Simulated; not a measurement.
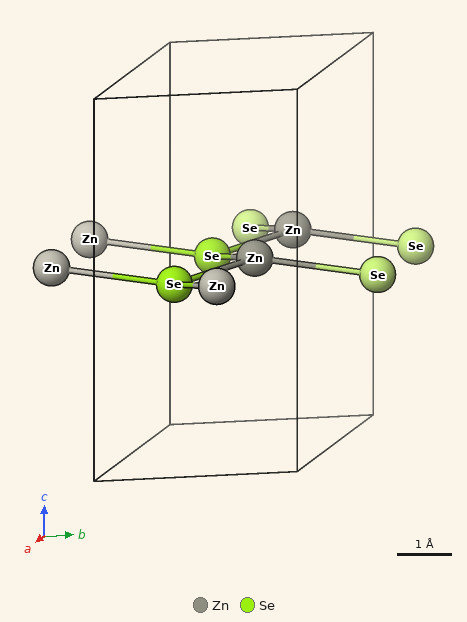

The input geometry (ball-and-stick view of the 2 × 1 repeat of the cell, with the vacuum cut short, seen slightly off an axis; neighbours outside the cell are drawn fainter). Near neighbours in the crystal (not all of them lie inside the picture): Zn has 3 Se at 2.36 Å; Se has 3 Zn at 2.36 Å.

# Single-point calculation, with input and output: ZnSe

System: ZnSe (slab, 2 atoms in the cell).
Method: DFT, PBE, dispersion d3bj, paw_fr, spin-orbit coupling.

The run did not end well.

## Input file
```yaml
crystal:
  lattice:
    - [4.0650493454, 0.0, 0.0]
    - [-2.0325246727, 3.5204360007, 0.0]
    - [0.0, 0.0, 28.0]
  atoms:
    - { symbol: Zn, position: [0.3333333333, 0.6666666667, 0.504605206] }
    - { symbol: Se, position: [0.6666666667, 0.3333333333, 0.495394794] }
  periodic: [true, true, false]
basis:
  ecutwfc: 420
kpoints:
  mp_grid: { grid: [12, 12, 1] }
hamiltonian:
  xc: pbe
  dispersion: d3bj
  pseudopotentials: { kind: paw_fr }
scf:
  occupations: { method: gaussian, width: 0.02 }
output:
  forces: true
  eigenvalues: true
  stress: true
magnetization:
  noncollinear: true
  spin_orbit: true
```

Hardware: 1 thread of Arm Neoverse V2, 24 GiB of memory available, shared host.

Command:
```bash
dft run input.yaml --threads 1 --pin off --max-ram 2560MiB --backend cpu --events-out ev --progress --plain --runs-dir out
```

## The program's output
```
Engine: dft, aarch64-unknown-linux-gnu
Pseudopotentials: kind: paw_fr
Pseudopotential: Zn, paw_fr, valence charge 12, recommended cutoff 420 eV (normal), Zn.paw#standard-fr
Pseudopotential: Se, paw_fr, valence charge 16, recommended cutoff 420 eV (normal), Se.paw#standard-fr
Functional definition: PBE
  parameter kappa = 0.804
  parameter beta = 0.06672455060314922
  exchange = pbe_x(kappa = kappa, mu = beta*pi^2/3)
  correlation = pbe_c(beta = beta)
non-collinear run that drives no moment, with spin-orbit: no starting moment large enough to seed its density (crystal.atoms[].spin), no starting occupations that ask for one, no magnetisation constraint and no magnetic field, so the semilocal B_xc is pinned to zero
Crystal: 2 atoms, lattice volume = 400.701 Å³
Basis set: ecut = 420 eV, 7821 PW (Γ), exchange–correlation on 60×60×384 points (8 copies of the dense FFT grid, shifted against one another)
Bands: 36, of which v1, the nominal top of the filled ones, is band 28 counted from 1 (27 counted from 0)
Symmetry: 6 space group operations + 6 with time reversal
Magnetic group: BNS 156.50 (UNI 1280), of the structure as read, at distance tolerance 7.4e-5 Å
k-points: 19 of 144 (time reversal used)
Projection manifold: j_resolved (fully-relativistic pseudo-atomic orbitals)
Non-local potential: Zn, projectors of the file, l = 0: 2, l = 1: 4, l = 2: 6, l = 3: 2
Non-local potential: Se, projectors of the file, l = 0: 2, l = 1: 4, l = 2: 6, l = 3: 2
PAW form: soft (Blöchl's): semilocal exchange-correlation on the pseudo side does not see the compensation charge
PAW one-centre angular grid: Zn, 590 points (default); XC on 64 Gauss nodes
PAW one-centre angular grid: Se, 590 points (default); XC on 96 Gauss nodes
Initial density: superposition of atomic densities (neutral atoms: chi_scale 0, normalization atom)
Initial wavefunctions: pseudopotential atomic-orbital guess
Functional: x = pbe(κ = 0.804, μ = 0.2195149727645171), c = pbe(β = 0.06672455060314922)
SCF iter   1: F=—  HF=-8790.002066 eV  |F-HF|=—  |Δ(HF+E_count)|=         —  Δρ=1.38e-2  dr2=1.48e0  dr2_m=0.00e0 (ungated)  ethr=3.10e-3  |M|=0.00e0 ∫|m|=0.00e0 μB  |m|>n=0.0e0 m-floor=0.0e0 τ_xc=0.0e0  β_m=0.30  ⟨swp⟩=20.0  Hψ=6162  notcnv=0
preconditioner: auto → none  [insulator: Δε(μ)=2.127 eV  Ē_g=10.488 eV  σ=0.020 eV  W_gap=1.00  n_scr=14 (ndim 8)  ℏωp=7.9 eV  f_vac=0.832  D(μ)=0.00/eV (n_scr^D=0)  ε∞_Penn≈1.6]
SCF iter   2: F=—  HF=-8789.597523 eV  |F-HF|=—  |Δ(HF+E_count)|=   4.05e-1  Δρ=6.74e-3  dr2=1.84e-1  dr2_m=0.00e0 (ungated)  ethr=3.10e-3  |M|=0.00e0 ∫|m|=0.00e0 μB  |m|>n=0.0e0 m-floor=0.0e0 τ_xc=0.0e0  β_m=0.34  ⟨swp⟩=3.5  Hψ=1312  notcnv=0  defer=74
SCF iter   3: F=—  HF=-8789.557621 eV  |F-HF|=—  |Δ(HF+E_count)|=   3.99e-2  Δρ=3.56e-3  dr2=4.19e-2  dr2_m=0.00e0 (ungated)  ethr=6.57e-4  |M|=0.00e0 ∫|m|=0.00e0 μB  |m|>n=0.0e0 m-floor=0.0e0 τ_xc=0.0e0  β_m=0.41  ⟨swp⟩=3.0  Hψ=1242  notcnv=0  defer=74
SCF iter   4: F=—  HF=-8789.552916 eV  |F-HF|=—  |Δ(HF+E_count)|=   4.71e-3  Δρ=1.48e-3  dr2=6.76e-3  dr2_m=0.00e0 (ungated)  ethr=1.50e-4  |M|=0.00e0 ∫|m|=0.00e0 μB  |m|>n=0.0e0 m-floor=0.0e0 τ_xc=0.0e0  β_m=0.47  ⟨swp⟩=4.1  Hψ=1249  notcnv=0  defer=74
SCF iter   5: F=—  HF=-8789.553300 eV  |F-HF|=—  |Δ(HF+E_count)|=   3.84e-4  Δρ=5.49e-4  dr2=1.04e-3  dr2_m=0.00e0 (ungated)  ethr=2.41e-5  |M|=0.00e0 ∫|m|=0.00e0 μB  |m|>n=0.0e0 m-floor=0.0e0 τ_xc=0.0e0  β_m=0.45  ⟨swp⟩=3.5  Hψ=1350  notcnv=0  defer=74
SCF iter   6: F=—  HF=-8789.553139 eV  |F-HF|=—  |Δ(HF+E_count)|=   1.62e-4  Δρ=1.20e-4  dr2=3.63e-5  dr2_m=0.00e0 (ungated)  ethr=3.70e-6  |M|=0.00e0 ∫|m|=0.00e0 μB  |m|>n=0.0e0 m-floor=0.0e0 τ_xc=0.0e0  β_m=0.54  ⟨swp⟩=3.2  Hψ=1266  notcnv=0  defer=74
SCF iter   7: F=—  HF=-8789.553169 eV  |F-HF|=—  |Δ(HF+E_count)|=   3.06e-5  Δρ=3.13e-5  dr2=2.09e-6  dr2_m=0.00e0 (ungated)  ethr=1.30e-7  |M|=0.00e0 ∫|m|=0.00e0 μB  |m|>n=0.0e0 m-floor=0.0e0 τ_xc=0.0e0  β_m=0.77  ⟨swp⟩=2.6  Hψ=1327  notcnv=0  defer=74
SCF iter   8: F=—  HF=-8789.553170 eV  |F-HF|=—  |Δ(HF+E_count)|=   6.50e-7  Δρ=1.33e-5  dr2=3.06e-7  dr2_m=0.00e0 (ungated)  ethr=7.46e-9  |M|=0.00e0 ∫|m|=0.00e0 μB  |m|>n=0.0e0 m-floor=0.0e0 τ_xc=0.0e0  β_m=0.63  ⟨swp⟩=3.0  Hψ=1655  notcnv=0  defer=74
SCF iter   9: F=—  HF=-8789.553168 eV  |F-HF|=—  |Δ(HF+E_count)|=   1.99e-6  Δρ=6.92e-6  dr2=9.16e-8  dr2_m=0.00e0 (ungated)  ethr=3.57e-10  |M|=0.00e0 ∫|m|=0.00e0 μB  |m|>n=0.0e0 m-floor=0.0e0 τ_xc=0.0e0  β_m=0.79  ⟨swp⟩=22.9  Hψ=5081  notcnv=0
SCF iter  10: F=—  HF=-8789.553167 eV  |F-HF|=—  |Δ(HF+E_count)|=   8.44e-7  Δρ=1.88e-6  dr2=6.75e-9  dr2_m=0.00e0 (ungated)  ethr=3.27e-10  |M|=0.00e0 ∫|m|=0.00e0 μB  |m|>n=0.0e0 m-floor=0.0e0 τ_xc=0.0e0  β_m=0.74  ⟨swp⟩=7.3  Hψ=2987  notcnv=0
```

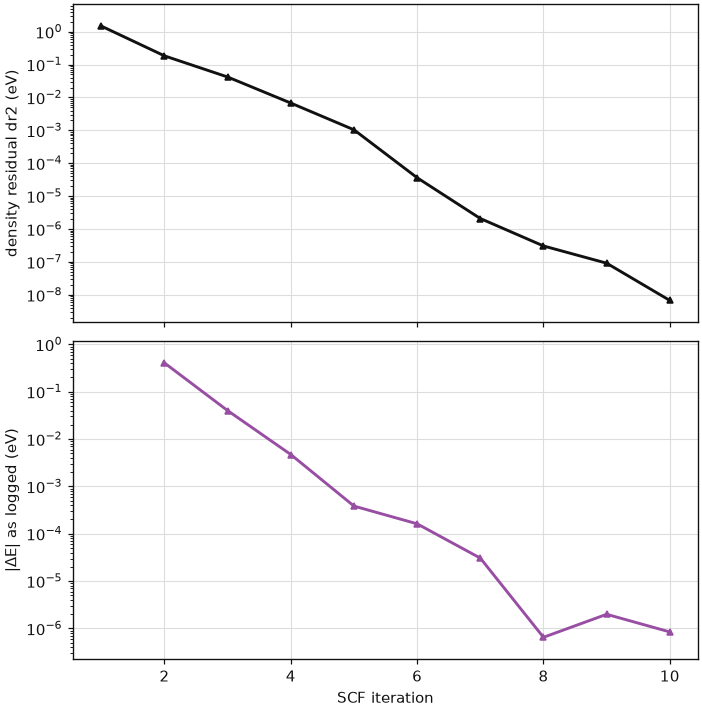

Convergence of the self-consistent field: density residual dr2 and size of the energy change against the SCF iteration. The run ended after 10 iterations.

## Outcome

| quantity | value |
| --- | --- |
| outcome | stopped at the time limit |
| wall time | 79 s |
| peak memory | 1.1 GiB |

## Diagnosis

Settings chosen away from the usual ones: hamiltonian.pseudopotentials set to {"kind": "paw_fr"}; magnetization set to {"noncollinear": true, "spin_orbit": true}. The run was cut off by its time limit, so the output is incomplete.
